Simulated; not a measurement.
Molecular dynamics, with input and output: C₂H₆F₂ (part 2 of 2)

C₂H₆F₂, SMILES C.FCF; RKS PBE0-D4/STO-3G.

Geometry of the input (Å):
```
C  0.1225  0.0525  -1.7931
H  -0.3028  0.9132  -1.2774
H  0.9740  -0.3236  -1.2266
H  0.4533  0.3532  -2.7869
H  -0.6313  -0.7296  -1.8884
F  1.1546  -0.3162  1.6788
C  -0.1744  -0.1055  1.8096
F  -0.4230  1.2091  1.6161
H  -0.6989  -0.6796  1.0414
H  -0.4741  -0.3737  2.8265
```

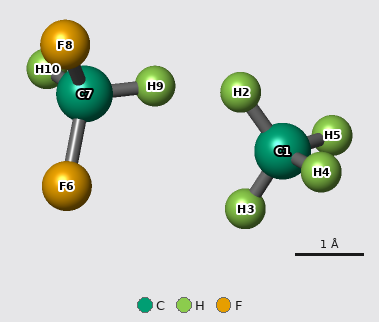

Fig. 1: The geometry at step 33 of the log (ball-and-stick view, seen at a tilt; atoms are numbered from 1 in the order of the input).

```
Total energy: -7493.24807289 eV, -275.3717875728 hartree
Atom 0 at     0.107090     0.097064    -1.803178 Å, force    -2.178410    -0.476294     0.823065 eV/Å
Atom 1 at    -0.439962     0.781321    -1.153329 Å, force     0.103692     0.376402     0.248999 eV/Å
Atom 2 at     0.940625    -0.303214    -1.210338 Å, force     0.096325    -0.029674    -0.755303 eV/Å
Atom 3 at     0.316782     0.647038    -2.707693 Å, force     0.924487     0.062580    -0.444079 eV/Å
Atom 4 at    -0.667144    -0.667632    -2.051336 Å, force     1.064570     0.086120     0.136654 eV/Å
Atom 5 at     1.143026    -0.392552     1.648787 Å, force    -1.406332     0.543604    -0.014575 eV/Å
Atom 6 at    -0.242217    -0.045279     1.822445 Å, force     1.291768    -0.522232    -1.218467 eV/Å
Atom 7 at    -0.379543     1.357871     1.637093 Å, force     0.000263    -1.450167     0.670905 eV/Å
Atom 8 at    -0.853358    -0.583098     0.984399 Å, force     0.524009     0.547103     1.234117 eV/Å
Atom 9 at    -0.510117    -0.459207     2.859449 Å, force    -0.420373     0.862558    -0.681317 eV/Å
Dipole moment:    -0.186018    -0.123798     0.060875 e Å
```

**Trajectory as extended XYZ (Å, eV, eV/Å), 10 of the 61 frames kept, from step=0 to step=60**
```
10
Properties=species:S:1:pos:R:3:forces:R:3 step=0 time_fs=0.0 energy=-7493.35294 temperature=270.0
C     0.1225    0.0525   -1.7931   -0.0026  -0.0043  -0.0384
H    -0.3028    0.9132   -1.2774   -0.0811   0.1242   0.0876
H     0.9740   -0.3236   -1.2266    0.1229  -0.0735   0.0957
H     0.4533    0.3532   -2.7869    0.0601   0.0561  -0.1455
H    -0.6313   -0.7296   -1.8884   -0.0930  -0.0952   0.0216
F     1.1546   -0.3162    1.6788    2.7255  -0.6005  -0.2642
C    -0.1744   -0.1055    1.8096   -0.2316  -0.2361   0.0912
F    -0.4230    1.2091    1.6161   -0.6783   2.6908  -0.3994
H    -0.6989   -0.6796    1.0414   -1.0332  -1.0963  -0.6760
H    -0.4741   -0.3737    2.8265   -0.7886  -0.7652   1.2275
10
Properties=species:S:1:pos:R:3:forces:R:3 step=7 time_fs=1.8 energy=-7493.41032 temperature=368.5
C     0.1158    0.0589   -1.7921    1.2608  -0.1985   0.9075
H    -0.3104    0.9292   -1.2549    0.2499  -0.5449  -0.2483
H     0.9984   -0.3666   -1.2444   -0.9241   0.6092  -0.2298
H     0.4842    0.3538   -2.7707   -0.1304   0.2428  -0.3606
H    -0.6096   -0.7409   -1.9018   -0.4500  -0.0995  -0.0520
F     1.1507   -0.3310    1.6781    2.2203  -0.6060  -0.1185
C    -0.1785   -0.1048    1.8084   -1.2898  -0.7470   0.3696
F    -0.4108    1.2226    1.6189   -0.4935   2.0898  -0.2594
H    -0.7343   -0.6773    1.0148   -0.3055  -0.4206   0.1535
H    -0.5252   -0.3879    2.8495   -0.1376  -0.3251  -0.1620
10
Properties=species:S:1:pos:R:3:forces:R:3 step=13 time_fs=3.2 energy=-7493.35298 temperature=306.4
C     0.1104    0.0678   -1.7924    2.0001  -0.6734   0.8436
H    -0.3174    0.9297   -1.2386    0.3161  -0.6696  -0.2742
H     1.0041   -0.4007   -1.2666   -1.2762   1.0691  -0.2410
H     0.5010    0.3688   -2.7671   -0.3478   0.2609  -0.1769
H    -0.5876   -0.7531   -1.9146   -0.6860   0.0234  -0.1374
F     1.1510   -0.3432    1.6752    1.4886  -0.5447   0.0926
C    -0.1837   -0.1044    1.8114   -2.0133  -1.0947   0.5556
F    -0.4004    1.2363    1.6198   -0.3435   1.3493  -0.0917
H    -0.7654   -0.6843    1.0031    0.2681   0.1231   0.6888
H    -0.5853   -0.4101    2.8723    0.5940   0.1567  -1.2592
10
Properties=species:S:1:pos:R:3:forces:R:3 step=20 time_fs=5.0 energy=-7493.38130 temperature=331.7
C     0.1076    0.0750   -1.7913    1.4907  -1.0869  -0.6772
H    -0.3230    0.9062   -1.2347    0.0421  -0.0296   0.1800
H     0.9765   -0.4060   -1.3081   -0.3035   0.6971   0.5031
H     0.5035    0.3901   -2.7681   -0.5159   0.2580   0.1249
H    -0.5798   -0.7532   -1.9432   -0.7079   0.1721  -0.1163
F     1.1514   -0.3578    1.6727    0.5797  -0.4296   0.2359
C    -0.1956   -0.1045    1.8160   -1.7706  -0.8231   0.2961
F    -0.3894    1.2547    1.6201   -0.2428   0.4655   0.0248
H    -0.7990   -0.6951    1.0230    0.5335   0.4112   0.6197
H    -0.6282   -0.4210    2.8636    0.8949   0.3653  -1.1911
10
Properties=species:S:1:pos:R:3:forces:R:3 step=27 time_fs=6.8 energy=-7493.41831 temperature=391.9
C     0.1052    0.0802   -1.7888   -0.3256  -1.2208  -1.7364
H    -0.3404    0.8806   -1.2204   -0.1153   0.3689   0.3917
H     0.9428   -0.3878   -1.3265    1.0172  -0.1195   1.2384
H     0.4873    0.4141   -2.7597   -0.3740   0.3879   0.0277
H    -0.5963   -0.7491   -1.9798   -0.1977   0.5945   0.0964
F     1.1505   -0.3677    1.6687   -0.1764  -0.2785   0.2946
C    -0.2130   -0.1014    1.8165   -0.1366   0.2074  -0.1990
F    -0.3818    1.2758    1.6212   -0.2406  -0.2177   0.1027
H    -0.8074   -0.6867    1.0642    0.0324   0.0487  -0.3857
H    -0.6362   -0.4246    2.8148    0.5165   0.2291   0.1696
10
Properties=species:S:1:pos:R:3:forces:R:3 step=33 time_fs=8.2 energy=-7493.37947 temperature=375.5
C     0.1056    0.0821   -1.7912   -0.8512  -0.4167  -1.3478
H    -0.3644    0.8660   -1.2076    0.0513   0.2498   0.2551
H     0.9413   -0.3659   -1.3113    1.0614  -0.3051   1.0478
H     0.4557    0.4532   -2.7559   -0.0997   0.3444  -0.0371
H    -0.6120   -0.7187   -1.9986   -0.1575   0.1390   0.1026
F     1.1491   -0.3746    1.6645   -0.6121  -0.1347   0.3498
C    -0.2263   -0.0975    1.8184    1.6476   1.4865  -0.7304
F    -0.3782    1.2943    1.6238   -0.2438  -0.7382   0.2219
H    -0.7968   -0.6663    1.0910   -0.7631  -0.5911  -1.5112
H    -0.6316   -0.4312    2.7738   -0.0331  -0.0338   1.6493
10
Properties=species:S:1:pos:R:3:forces:R:3 step=40 time_fs=10.0 energy=-7493.39114 temperature=349.0
C     0.1057    0.0836   -1.7954   -0.0202   0.4841  -0.0989
H    -0.3836    0.8539   -1.1853    0.2484  -0.0697  -0.0106
H     0.9587   -0.3537   -1.2637   -0.0748   0.1424  -0.0899
H     0.4106    0.5186   -2.7538    0.2396   0.0630   0.1990
H    -0.6238   -0.6797   -2.0198   -0.3874  -0.6069   0.0224
F     1.1463   -0.3805    1.6567   -0.9000   0.0263   0.3529
C    -0.2348   -0.0899    1.8208    2.1214   1.6596  -1.1422
F    -0.3757    1.3142    1.6257   -0.2287  -1.2710   0.3753
H    -0.8012   -0.6562    1.0851   -0.7897  -0.4659  -1.3942
H    -0.6161   -0.4444    2.7733   -0.2087   0.0381   1.7861
10
Properties=species:S:1:pos:R:3:forces:R:3 step=47 time_fs=11.8 energy=-7493.40692 temperature=346.7
C     0.1042    0.0863   -1.7986   -0.0560   0.8569   0.6590
H    -0.4017    0.8344   -1.1655    0.3105  -0.1157  -0.1121
H     0.9635   -0.3356   -1.2319   -0.5173   0.2268  -0.7359
H     0.3671    0.5720   -2.7440    0.5450  -0.0522   0.1900
H    -0.6406   -0.6540   -2.0376   -0.2747  -0.9004   0.0184
F     1.1425   -0.3872    1.6509   -1.2145   0.2172   0.2875
C    -0.2415   -0.0776    1.8221    1.3305   0.4170  -1.0740
F    -0.3767    1.3300    1.6292   -0.1790  -1.5516   0.4677
H    -0.8294   -0.6546    1.0454    0.0178   0.3738   0.0125
H    -0.5957   -0.4541    2.8192    0.0377   0.5282   0.2870
10
Properties=species:S:1:pos:R:3:forces:R:3 step=53 time_fs=13.2 energy=-7493.31608 temperature=295.5
C     0.1061    0.0899   -1.8007   -1.1080   0.0644   0.6509
H    -0.4207    0.8058   -1.1588    0.2124   0.1582   0.0816
H     0.9564   -0.3255   -1.2133   -0.4559   0.1987  -0.9728
H     0.3333    0.6103   -2.7329    0.7897  -0.0798   0.0645
H    -0.6631   -0.6567   -2.0523    0.5710  -0.3241   0.1906
F     1.1402   -0.3900    1.6505   -1.2897   0.3836   0.1642
C    -0.2433   -0.0629    1.8235    0.9932  -0.4235  -0.8820
F    -0.3785    1.3434    1.6340   -0.1186  -1.6033   0.5527
H    -0.8416   -0.6367    1.0071    0.4219   0.7450   0.9481
H    -0.5585   -0.4613    2.8602   -0.0161   0.8807  -0.7978
10
Properties=species:S:1:pos:R:3:forces:R:3 step=60 time_fs=15.0 energy=-7493.24806 temperature=232.2
C     0.1071    0.0971   -1.8032   -2.1784  -0.4763   0.8231
H    -0.4400    0.7813   -1.1533    0.1037   0.3764   0.2490
H     0.9406   -0.3032   -1.2103    0.0963  -0.0297  -0.7553
H     0.3168    0.6470   -2.7077    0.9245   0.0626  -0.4441
H    -0.6671   -0.6676   -2.0513    1.0646   0.0861   0.1367
F     1.1430   -0.3926    1.6488   -1.4063   0.5436  -0.0146
C    -0.2422   -0.0453    1.8224    1.2918  -0.5222  -1.2185
F    -0.3795    1.3579    1.6371    0.0003  -1.4502   0.6709
H    -0.8534   -0.5831    0.9844    0.5240   0.5471   1.2341
H    -0.5101   -0.4592    2.8594   -0.4204   0.8626  -0.6813
```

**Summary**

```tsv
quantity	value
outcome	finished
mean temperature over the second half	312 K
trajectory	60 steps, 15 fs
ensemble	nvt_langevin
temperature in the input	300 K
time step	0.25 fs
potential energy (last step)	−7493.2481 eV
mean-field energy (last step)	−7493.1708 eV
dispersion energy (last step)	−0.0773 eV
SCF solution under orbital rotations (last step)	stable
largest force (length of the vector) (last step)	2.377 eV/Å
dipole moment (last step)	1.11 D
wall time	20 s (CPU time 74 s)
peak memory	0.51 GiB
```

**Notes**

So short a trajectory is not equilibrated. The logged temperature at the start can lie below the typed one, since it is counted over all degrees of freedom.

Hardware: 4 threads of Arm Neoverse V1. The host was shared, and the program was a development build.
